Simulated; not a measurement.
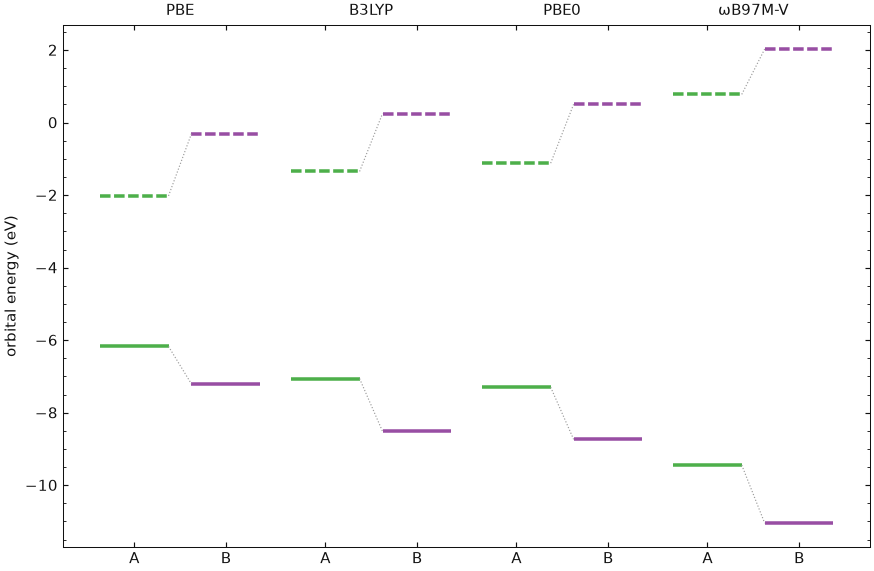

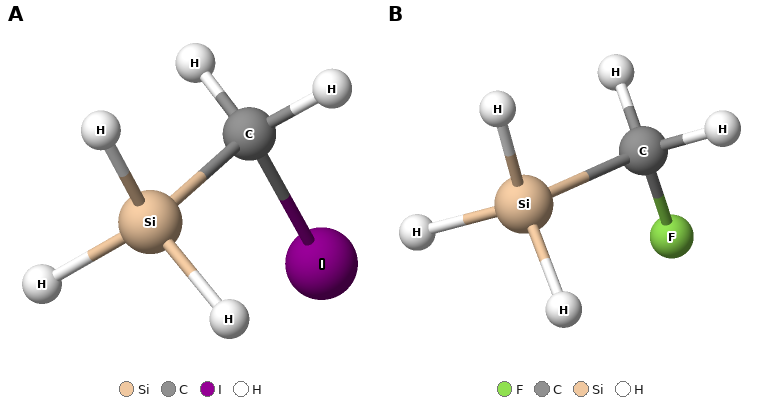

One change: A, CH₅ISi (SMILES [SiH3]CI), becomes B, CH₅FSi (SMILES FC[SiH3]). I on C is replaced by F. HOMO (solid) and LUMO (dashed) computed in def2-TZVPP at PBE0-D4/def2-TZVP geometries, both minima by their frequencies, gas phase. Empty levels above zero depend strongly on the basis.

### What does the change do to HOMO and LUMO?

PBE: the HOMO falls by 1.04 eV, the LUMO rises by 1.71 eV, and the separation goes from 4.15 to 6.90 eV. B3LYP: the HOMO falls by 1.45 eV, the LUMO rises by 1.60 eV, and the separation goes from 5.71 to 8.76 eV. PBE0: the HOMO falls by 1.44 eV, the LUMO rises by 1.62 eV, and the separation goes from 6.18 to 9.24 eV. ωB97M-V: the HOMO falls by 1.60 eV, the LUMO rises by 1.25 eV, and the separation goes from 10.22 to 13.08 eV.

### Do the functionals agree on the effect?

They agree on the direction for both levels; the HOMO shift lies between −1.60 and −1.04 eV and the LUMO shift between 1.25 and 1.71 eV, while the separations themselves differ by up to 6.2 eV between functionals.

Known limits of this run: core potentials past krypton; spin-orbit coupling is left out, and with I it can shift these values.
